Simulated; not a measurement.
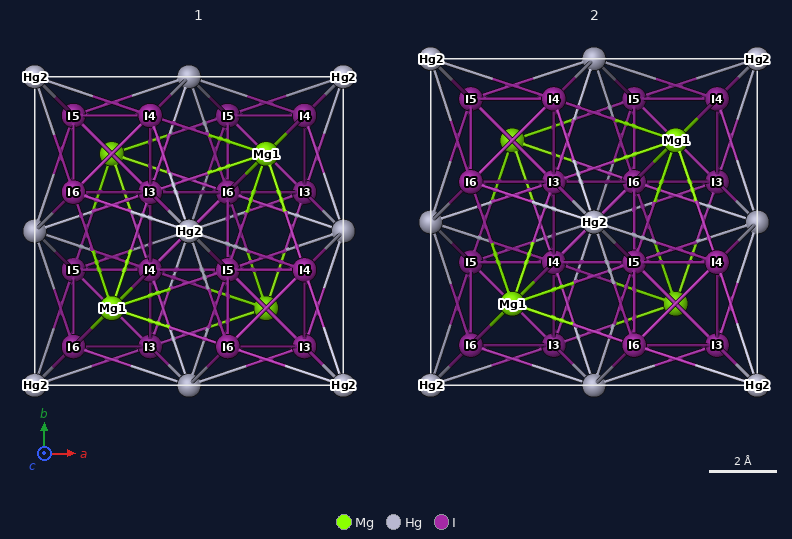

Two geometries of solid MgHgI4 (built on the HoCdCu4 type) (coarse preliminary run), drawn at one scale. One is the start of a relaxation, the other its converged end. A ball-and-stick model of the conventional cell (4 times the calculation's cell), seen along the c axis. Lengths and directions refer to the drawn axes.

Level of theory: DFT PBE, scalar-relativistic, plane waves, PAW. Settings: plane-wave cutoff 420 eV; k-point mesh 4 × 4 × 4; occupations gaussian; smearing width 0.1 eV; no spin polarisation; cell and atoms relaxed; force threshold 0.04 eV/Å; at most 70 steps.

Which one is relaxed?

Answer. Structure 2 is the relaxed one. Case: HoCdCu4 type (F-43m, No. 216). The largest moves relative to the cell, 0.046 Å, are those of I3, I4, I5 and I6. I5 goes along [−1 1 −1]. Hg and Mg stay in place. Cell: a = b = c 9.276 → 9.817 Å (+5.8 %). Volume +18.5 %. Near-neighbour distances that change, for instance: I3–I4 3.259 → 3.525 Å, Hg2–I3 3.844 → 4.076 Å, Mg1–I3 3.848 → 4.064 Å, I3–I4 (another image) 3.300 → 3.417 Å. The space group stays F-43m (No. 216). Over 2 accepted moves (3 points after the start) the energy falls by 83.9 meV per atom. Largest force component: 0.33 eV/Å at the start, 0.00042 eV/Å at the end. The pressure goes from 4.45 to 0.20 GPa. At 1 point the geometry stayed and the basis and grid were re-selected for the new cell (energy shift of 0.6 meV per atom at most each time).

Time and hardware: the PBE cell relaxation behind this (6 atoms in its input) took 44 s on one thread of Arm Neoverse V2, with a peak memory of 0.48 GiB. Launch command: `dft run input.yaml --threads 1 --pin off --max-ram 2560MiB --backend cpu --events-out ev --progress --plain --runs-dir out`. The host was shared with other jobs. The program was a development build.
